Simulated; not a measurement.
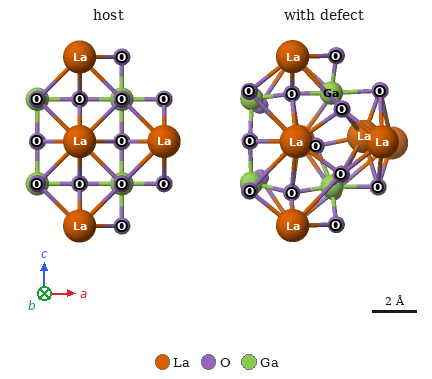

Left: perfect LaGaO$_{3}$. Right: the same region with a pair of point defects, after relaxing the atoms in a supercell of 40 sites. Style: ball-and-stick. Shown: the atoms within 4.6 Å of one point, in a slice 4.2 Å thick across the line of sight, along the b axis.

Theory: DFT, PBEsol, PAW, plane waves. Set-up: plane-wave cutoff 420 eV; k-point mesh 1 × 1 × 1; mesh shifted by (0.25, 0.25, 0.25); collinear spin. Fermi-Dirac smearing of 0.01 eV. The axes drawn are those of the host's conventional cell.

> What kind of defect was made?

An oxygen atom is replaced by lanthanum and an extra oxygen atom is put between the host's atoms (an interstitial), the two sites 1.9 Å apart.

The charge state of the cell is 0.

> What does the relaxation do around it?

In the host the O atom has 2 Ga at 1.93 Å; the La atom ends with 3 O at 2.22 to 2.42 Å, 1 Ga at 2.52 Å, 1 La at 2.53 Å. The O atom starts at a place that has, in the undisturbed host, about 4 O at 1.93 to 1.94 Å, 2 La at 1.93 Å around it and ends with 1 Ga at 2.00 Å, 3 La at 2.21 to 2.30 Å. Of the host's atoms, a lanthanum atom moves furthest from its site, by 0.76 Å. The La atom itself moves about 1.22 Å from where it was put, the exact value depending on how a shift of the host is counted. The O atom itself moves about 0.93 Å from where it was put, the exact value depending on how a shift of the host is counted. The cell's net moment is 1.00 μB.

Limits of the set-up: the periodic images lie only 7.7 Å apart, so the values are limited by the cell's size.

Cost: the PBEsol relaxation behind this (41 atoms in its input) took 36 s (wall time) on one NVIDIA GB300 GPU, with 8 threads of Arm Neoverse V2. Launch command: `dft run in.yaml --threads 8 --pin off --max-ram 118750MiB --runs-dir r --events-out ev --progress --plain --backend cuda --devices 0,`. The machine was shared, so the time is rough. The program was a development build.
